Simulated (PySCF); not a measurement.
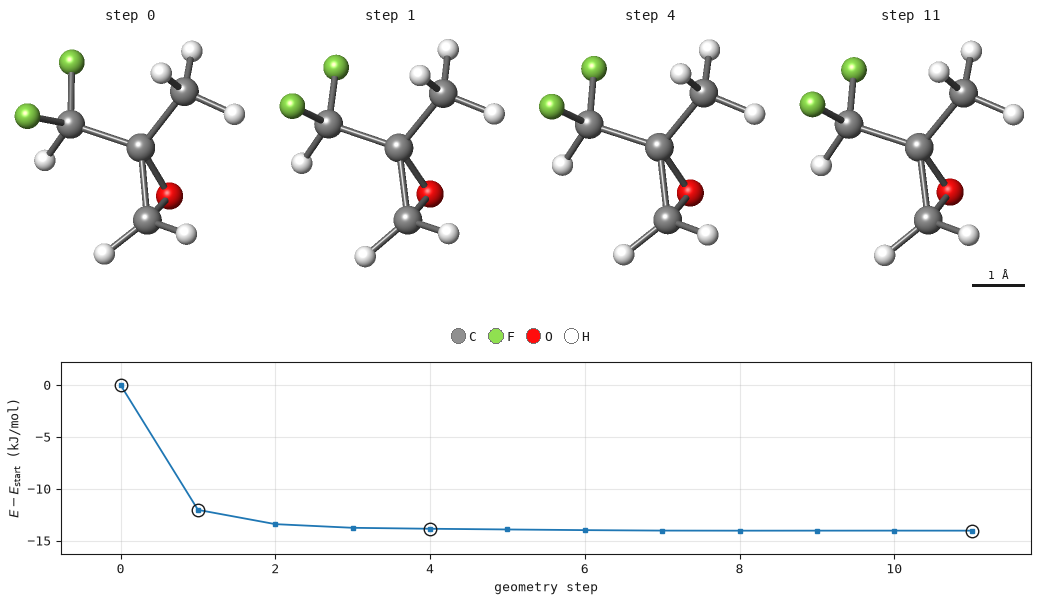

Frames of a relaxation of C$_{4}$H$_{6}$F$_{2}$O, marked on the history of the run. Style: ball-and-stick. Shown at a tilt.

The start comes from GFN2-xTB. Its atoms were then displaced at random by about 0.01 Å.

Computed with PySCF, PBE0-D3(BJ)/def2-SVP geometry optimisation, gas phase. 

Describe the path.

The atom that moves furthest after the best rigid fit is an F atom (0.25 Å). By element the largest moves are F 0.25 Å, H 0.21 Å, O 0.09 Å, C 0.06 Å. Near-neighbour distances that change, for instance: C–H 1.063 → 1.099 Å, C–F 1.385 → 1.352 Å, C–O 1.392 → 1.413 Å, C–C 1.477 → 1.464 Å. Among the angles between lasting bonds that change: F–C–H 105.7° → 109.3°, H–C–H 111.6° → 108.4°, C–C–H 107.1° → 110.3°. After 11 geometry steps the energy has fallen by 14.0 kJ/mol. Cost: 72 s on 1 thread of Arm Neoverse V2, on a shared host. From step 0 to 1: an F atom moves most (0.22 Å), energy −12.0 kJ/mol. From step 1 to 4: F and H atoms move most (0.05 Å), energy −1.82 kJ/mol. From step 4 to 11: an H atom moves most (0.07 Å), energy −0.18 kJ/mol.
